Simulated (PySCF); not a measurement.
# C$_{5}$H$_{5}$La (charge +1): what the fields show

Input file:

```
mol = gto.M(atom='''
La    -0.00000    -0.00000    -0.79950
C      1.20635    -0.00000     1.73916
C      0.37279     1.14730     1.73916
C     -0.97595     0.70908     1.73916
C     -0.97596    -0.70907     1.73916
C      0.37278    -1.14731     1.73916
H      2.29664    -0.00001     1.80403
H      0.70971     2.18423     1.80403
H     -1.85801     1.34993     1.80403
H     -1.85802    -1.34992     1.80403
H      0.70969    -2.18423     1.80403''',
    basis={'La': 'lcecp-0-SVP', 'C': 'def2-SVP', 'H': 'def2-SVP'},
    ecp={'La': 'lcecp-0-SVP'},
    charge=1, spin=0)
mf = dft.RKS(mol, xc='PBE0')
mf.grids.atom_grid = (75, 302)  # f atoms: at least (60, 302), unpruned
mf = mf.density_fit()  # La AutoAux, C def2-universal-JKFIT, H def2-universal-JKFIT
mf.conv_tol = 1e-09; mf.max_cycle = 55
mf.kernel(dm0)
```

Launched as:

```sh
OMP_NUM_THREADS=2 python run.py
```

Core potentials replace the inner electrons of La.

These are results of PySCF, RKS PBE0, La lcecp-0-SVP with ECP47, C def2-SVP, H def2-SVP; non-relativistic Hamiltonian with scalar-relativistic core potentials where named; density fitting, not measurements.

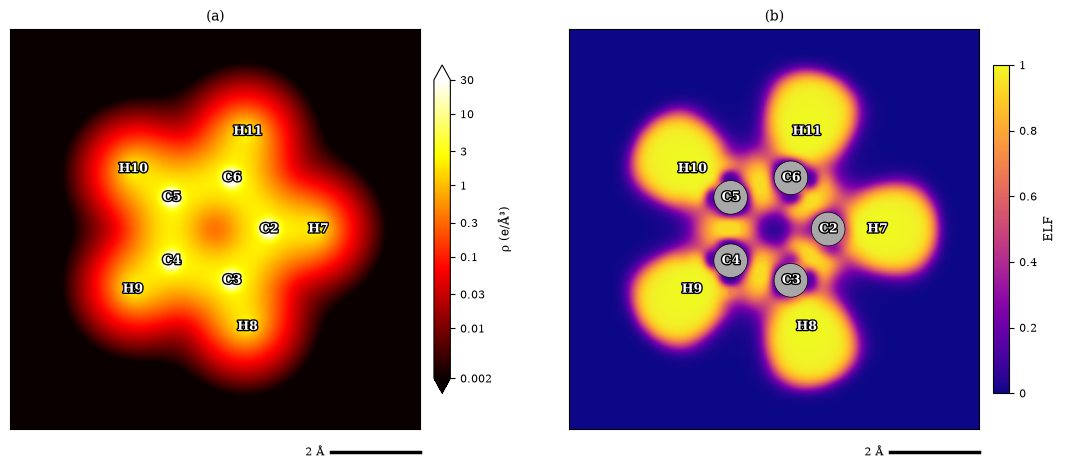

Figure 1. (a) electron density; (b) ELF on the plane of atoms C2, C3 and C4. Grey discs cover the atomic cores in the ELF map.

Q: What do the fields say about this system?

A:
- The plane passes through C and H nuclei.
- C–C (1.42 Å): ρ at the midpoint is about 2 e/Å³; the ELF peaks at about 0.90 between the atoms: a covalent bond.
- C–H (1.09 Å): ρ at the midpoint is about 2 e/Å³; the ELF climbs to about 1 towards the hydrogen, as it does in any bond to H: an ordinary covalent bond to hydrogen.

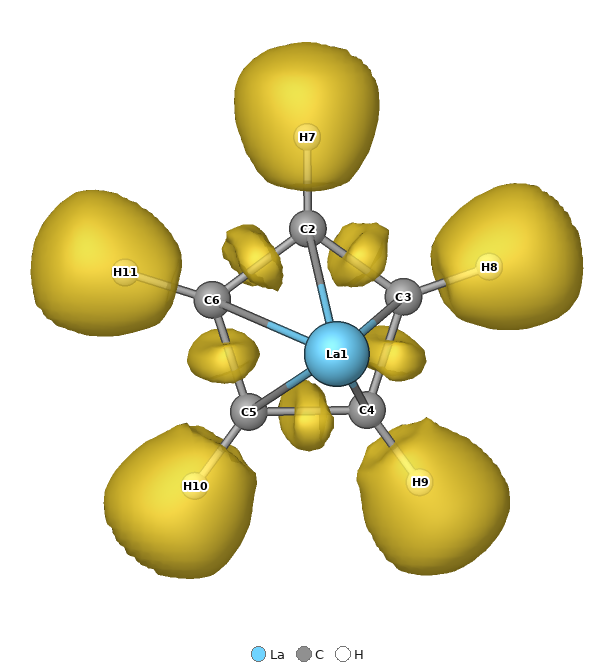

Figure 2. Isosurface of the electron localisation function at 0.8 (yellow), seen across its widest extent. Core shells and regions of very low density are left out.

Q: Identify the bonds, lone pairs and shells in this picture.

A: At this value the surface marks out five regions between bonded C–C atoms (shared pairs) and five regions around hydrogen nuclei.


 C–La (2.81 Å): the ELF peaks at about 0.70 in the valence shell of C, 0.7 Å from its nucleus, and drops to about 0.10 between the two atoms.

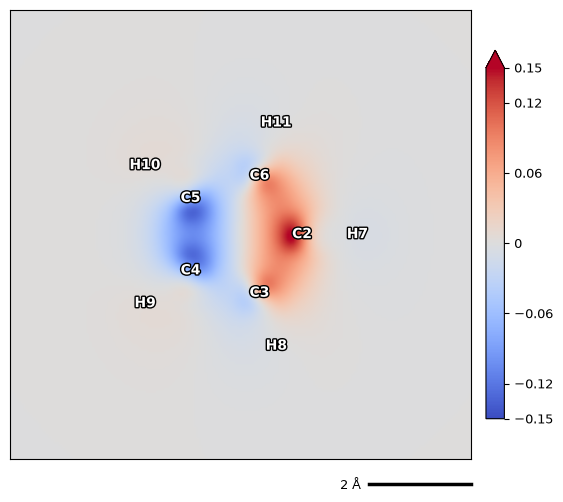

Figure 3. The HOMO on the plane of atoms C4, C5 and C6 (values in Å⁻³ᐟ²; the overall sign is arbitrary).

Q: Where does this orbital lie, and at what energy?

A: Its weight (Hirshfeld) is mainly on C2 (about 20 %), C4 (about 20 %), C5 (about 20 %), La1 (about 15 %), C3 (about 5 %) and C6 (about 5 %). It is one of a degenerate set, so its orientation is arbitrary. Its energy is −10.48 eV.

Run time: the PySCF run behind this (11 atoms in its input) needed 28 s (wall time) on 2 threads of Arm Neoverse V1. The host was shared with other jobs.
